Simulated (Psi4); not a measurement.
## Energy and gradient calculation, with input and output: SiF2

The run: energy and gradient calculation of SiF2, SMILES F[Si]F. Method and program: r2SCAN/cc-pVDZ, RKS (Psi4 1.11).

The geometry comes from this level: PBE0-D4/def2-TZVP.

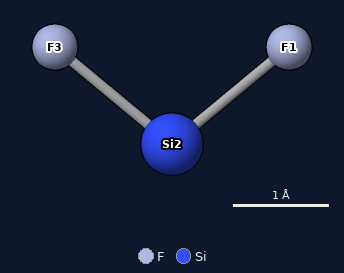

The input geometry (ball-and-stick view, seen on its broad side; atoms are numbered from 1 in the order of the input).

Input file (calc.in)
```
memory 1600 MB

molecule {
  0 1
  F      0.166300     1.246800     0.229400
  Si    -0.594900    -0.046400    -0.330100
  F      0.428600    -1.200400     0.100700
  units angstrom
  symmetry c1
}

set {
  basis     cc-pVDZ
  reference rks
  scf_type  df
  guess     sadno
}

e_tot, wfn = gradient('r2scan', return_wfn=True)
```

Run on 1 thread of Intel Xeon (Sapphire Rapids), 16 GiB of memory available, shared host.

Run as:
```bash
psi4 -i calc.in -o calc.out -n 1
```

What the program printed
```
Psi4 1.11 release

gradient() will perform analytic gradient computation.

   => Loading Basis Set <=

    Name: CC-PVDZ
    Role: ORBITAL
    Keyword: BASIS

         ---------------------------------------------------------
                                   SCF
                              RKS Reference
                        1 Threads,   1525 MiB Core
         ---------------------------------------------------------

  ==> Geometry <==

    Molecular point group: c1
    Full point group: Cs

    Geometry (in Angstrom), charge = 0, multiplicity = 1:

       Center              X                  Y                   Z               Mass
    ------------   -----------------  -----------------  -----------------  -----------------
         F            0.348502005068     1.259061025814    -0.000000000000    18.998403162730
         SI          -0.587743930103    -0.040275527538    -0.000000000000    27.976926534650
         F            0.517005933302    -1.199751542515     0.000000000000    18.998403162730

  Running in c1 symmetry.

  Rotational constants: A =      0.99991  B =      0.29216  C =      0.22610 [cm^-1]
  Rotational constants: A =  29976.59901  B =   8758.79539  C =   6778.26833 [MHz]
  Nuclear repulsion =  100.658413605206476

  Charge       = 0
  Multiplicity = 1
  Electrons    = 32
  Nalpha       = 16
  Nbeta        = 16

  ==> Algorithm <==

  SCF Algorithm Type is DF.
  DIIS enabled.
  MOM disabled.
  Fractional occupation disabled.
  Guess Type is SADNO.
  Energy threshold   = 1.00e-08
  Density threshold  = 1.00e-08
  Integral threshold = 1.00e-12

  ==> Primary Basis <==

  Basis Set: CC-PVDZ
    Blend: CC-PVDZ
    Number of shells: 20
    Number of basis functions: 46
    Number of Cartesian functions: 49
    Spherical Harmonics?: true
    Max angular momentum: 2

  ==> DFT Potential <==

   => LibXC <=

    Version 7.1.2

   => Composite Functional: R2SCAN <=

    r2SCAN Meta-GGA XC Functional  (0.1021/acs.jpclett.0c02405)

    Deriv               =              1
    GGA                 =           TRUE
    Meta                =           TRUE

    Exchange Hybrid     =          FALSE
    MP2 Hybrid          =          FALSE

   => Exchange Functionals <=

    1.0000   XC_MGGA_X_R2SCAN

   => Correlation Functionals <=

    1.0000   XC_MGGA_C_R2SCAN

   => LibXC Density Thresholds  <==

    XC_MGGA_C_R2SCAN:  1.00E-15
    XC_MGGA_X_R2SCAN:  1.00E-11

   => Molecular Quadrature <=

    Radial Scheme          =       TREUTLER
    Pruning Scheme         =           NONE
    Nuclear Scheme         =       TREUTLER

    Blocking Scheme        =         OCTREE
    BS radius alpha        =              1
    Pruning alpha          =              1
    Radial Points          =             75
    Spherical Points       =            302
    Total Points           =          65160
    Total Blocks           =            548
    Max Points             =            254
    Max Functions          =             46
    Weights Tolerance      =       1.00E-15

   => Loading Basis Set <=

    Name: (CC-PVDZ AUX)
    Role: JKFIT
    Keyword: DF_BASIS_SCF

  ==> Integral Setup <==

  DFHelper Memory: AOs need 0.005 GiB; user supplied 0.928 GiB.
  SCF_SUBTYPE=INCORE selected. In-core MEM_DF algorithm will be used.
  Using in-core AOs.

  ==> MemDFJK: Density-Fitted J/K Matrices <==

    J tasked:                   Yes
    K tasked:                    No
    wK tasked:                   No
    Memory [MiB]:               950
    Algorithm:                 Core
    Schwarz Cutoff:           1E-12
    Mask sparsity (%):       0.0000
    Fitting Condition:        1E-10

   => Auxiliary Basis Set <=

  Basis Set: (CC-PVDZ AUX)
    Blend: CC-PVDZ-JKFIT
    Number of shells: 84
    Number of basis functions: 252
    Number of Cartesian functions: 292
    Spherical Harmonics?: true
    Max angular momentum: 3

  Cached 100.0% of DFT collocation blocks in 0.190 [GiB].

  Minimum eigenvalue in the overlap matrix is 4.4053940685E-02.
  Reciprocal condition number of the overlap matrix is 1.5311799590E-02.
    Using symmetric orthogonalization.

  ==> Pre-Iterations <==

   -------------------------------------------------------
    Irrep   Nso     Nmo     Nalpha   Nbeta   Ndocc  Nsocc
   -------------------------------------------------------
     A         46      46      16      16      16       0
   -------------------------------------------------------
    Total      46      46      16      16      16       0
   -------------------------------------------------------

  ==> Iterations <==

                           Total Energy        Delta E     RMS |[F,P]|

   @DF-RKS iter   1:  -488.59214841720654   -4.88592e+02   3.30632e-02 DIIS/ADIIS
   @DF-RKS iter   2:  -489.09463327135438   -5.02485e-01   8.29412e-03 DIIS/ADIIS
   @DF-RKS iter   3:  -489.13343263368415   -3.87994e-02   4.01197e-03 DIIS/ADIIS
   @DF-RKS iter   4:  -489.13897739229986   -5.54476e-03   3.07155e-03 DIIS/ADIIS
   @DF-RKS iter   5:  -489.14576088203688   -6.78349e-03   4.32813e-05 DIIS
   @DF-RKS iter   6:  -489.14576227822192   -1.39619e-06   8.70728e-06 DIIS
   @DF-RKS iter   7:  -489.14576233200478   -5.37829e-08   5.15519e-07 DIIS
   @DF-RKS iter   8:  -489.14576233212915   -1.24373e-10   3.50940e-07 DIIS
   @DF-RKS iter   9:  -489.14576233221015   -8.10019e-11   1.48839e-07 DIIS
   @DF-RKS iter  10:  -489.14576233222721   -1.70530e-11   1.68626e-08 DIIS
   @DF-RKS iter  11:  -489.14576233222760   -3.97904e-13   2.73253e-10 DIIS
  Energy and wave function converged.

  ==> Post-Iterations <==

   Electrons on quadrature grid:
      Ntotal   =   31.9999916472 ; deviation = -8.353e-06

    Orbital Energies [Eh]
    ---------------------

    Doubly Occupied:

       1A    -65.929675     2A    -24.511561     3A    -24.511552
       4A     -5.287588     5A     -3.631822     6A     -3.630532
       7A     -3.625887     8A     -1.175448     9A     -1.153583
      10A     -0.522681    11A     -0.453696    12A     -0.426228
      13A     -0.424631    14A     -0.394174    15A     -0.375482
      16A     -0.264365

    Virtual:

      17A     -0.100373    18A      0.012372    19A      0.051767
      20A      0.270348    21A      0.305378    22A      0.348992
      23A      0.356361    24A      0.383063    25A      0.388450
      26A      0.436063    27A      0.516809    28A      0.683525
      29A      1.176259    30A      1.206201    31A      1.207630
      32A      1.264014    33A      1.293276    34A      1.313741
      35A      2.124389    36A      2.236094    37A      3.507974
      38A      3.526663    39A      3.531208    40A      3.536214
      41A      3.542874    42A      3.590121    43A      3.603611
      44A      3.687264    45A      3.830107    46A      3.837052

    Final Occupation by Irrep:
              A
    DOCC [    16 ]
    NA   [    16 ]
    NB   [    16 ]

  @DF-RKS Final Energy:  -489.14576233222760

   => Energetics <=

    Nuclear Repulsion Energy =            100.6584136052064764
    One-Electron Energy =                -880.2103146396073043
    Two-Electron Energy =                 332.1979243120725869
    DFT Exchange-Correlation Energy =     -41.7917856098994349
    Empirical Dispersion Energy =           0.0000000000000000
    VV10 Nonlocal Energy =                  0.0000000000000000
    Total Energy =                       -489.1457623322276049

Computation Completed

Properties will be evaluated at   0.000000,   0.000000,   0.000000 [a0]

Properties computed using the SCF density matrix

 Multipole Moments:

 ------------------------------------------------------------------------------------
     Multipole            Electronic (a.u.)      Nuclear  (a.u.)        Total (a.u.)
 ------------------------------------------------------------------------------------

 L = 1.  Multiply by 2.5417464519 to convert [e a0] to [Debye]
 Dipole X            :          0.4605863           -0.8292942           -0.3687079
 Dipole Y            :          0.0315724           -0.0568279           -0.0252556
 Dipole Z            :         -0.0000000           -0.0000000           -0.0000000
 Magnitude           :                                                    0.3695718

 ------------------------------------------------------------------------------------

	total time  =          2 seconds =       0.03 minutes

         ------------------------------------------------------------
                                   SCF GRAD
         ------------------------------------------------------------

  ==> Geometry <==

    Molecular point group: c1
    Full point group: Cs

    Geometry (in Angstrom), charge = 0, multiplicity = 1:

       Center              X                  Y                   Z               Mass
    ------------   -----------------  -----------------  -----------------  -----------------
         F            0.348502005068     1.259061025814    -0.000000000000    18.998403162730
         SI          -0.587743930103    -0.040275527538    -0.000000000000    27.976926534650
         F            0.517005933302    -1.199751542515     0.000000000000    18.998403162730

  Nuclear repulsion =  100.658413605206476

  ==> Basis Set <==

  Basis Set: CC-PVDZ
    Blend: CC-PVDZ
    Number of shells: 20
    Number of basis functions: 46
    Number of Cartesian functions: 49
    Spherical Harmonics?: true
    Max angular momentum: 2

  ==> DFJKGrad: Density-Fitted SCF Gradients <==

    Gradient:                    1
    J tasked:                  Yes
    K tasked:                   No
    wK tasked:                  No
    Integrals threads:           1
    Memory [MiB]:             1144
    Schwarz Cutoff:          1E-12
    Fitting Condition:       1E-10

   => Auxiliary Basis Set <=

  Basis Set: (CC-PVDZ AUX)
    Blend: CC-PVDZ-JKFIT
    Number of shells: 84
    Number of basis functions: 252
    Number of Cartesian functions: 292
    Spherical Harmonics?: true
    Max angular momentum: 3

  ==> DFT Potential <==

   => LibXC <=

    Version 7.1.2

   => Composite Functional: R2SCAN <=

    r2SCAN Meta-GGA XC Functional  (0.1021/acs.jpclett.0c02405)

    Deriv               =              1
    GGA                 =           TRUE
    Meta                =           TRUE

    Exchange Hybrid     =          FALSE
    MP2 Hybrid          =          FALSE

   => Exchange Functionals <=

    1.0000   XC_MGGA_X_R2SCAN

   => Correlation Functionals <=

    1.0000   XC_MGGA_C_R2SCAN

   => LibXC Density Thresholds  <==

    XC_MGGA_C_R2SCAN:  1.00E-15
    XC_MGGA_X_R2SCAN:  1.00E-11

   => Molecular Quadrature <=

    Radial Scheme          =       TREUTLER
    Pruning Scheme         =           NONE
    Nuclear Scheme         =       TREUTLER

    Blocking Scheme        =         OCTREE
    BS radius alpha        =              1
    Pruning alpha          =              1
    Radial Points          =             75
    Spherical Points       =            302
    Total Points           =          65160
    Total Blocks           =            548
    Max Points             =            254
    Max Functions          =             46
    Weights Tolerance      =       1.00E-15

  -Total Gradient:
     Atom            X                  Y                   Z
    ------   -----------------  -----------------  -----------------
       1       -0.021533678737    -0.029640294329    -0.000000000000
       2        0.046637582719     0.003200336587     0.000000000000
       3       -0.025371760660     0.026421480831    -0.000000000000

	total time  =          1 seconds =       0.02 minutes

    Psi4 run time: 0:00:03.70
```

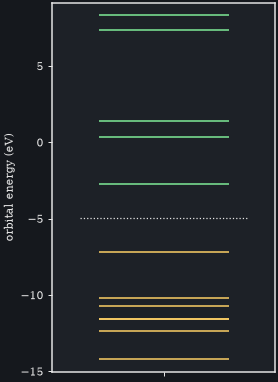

Orbital energies near the frontier; the dotted line parts filled from empty levels, and levels within 0.02 eV of each other stand side by side. Highest filled −7.19 eV, lowest empty −2.73 eV, 4.46 eV apart.

Key numbers

- outcome: converged
- total energy: −489.145762 hartree
- basis functions: 46
- largest force: 2.404 eV/Å
- HOMO: −7.19 eV
- LUMO: −2.73 eV
- dipole moment: 0.94 D
- wall time: 4.8 s
- peak memory: 0.44 GiB
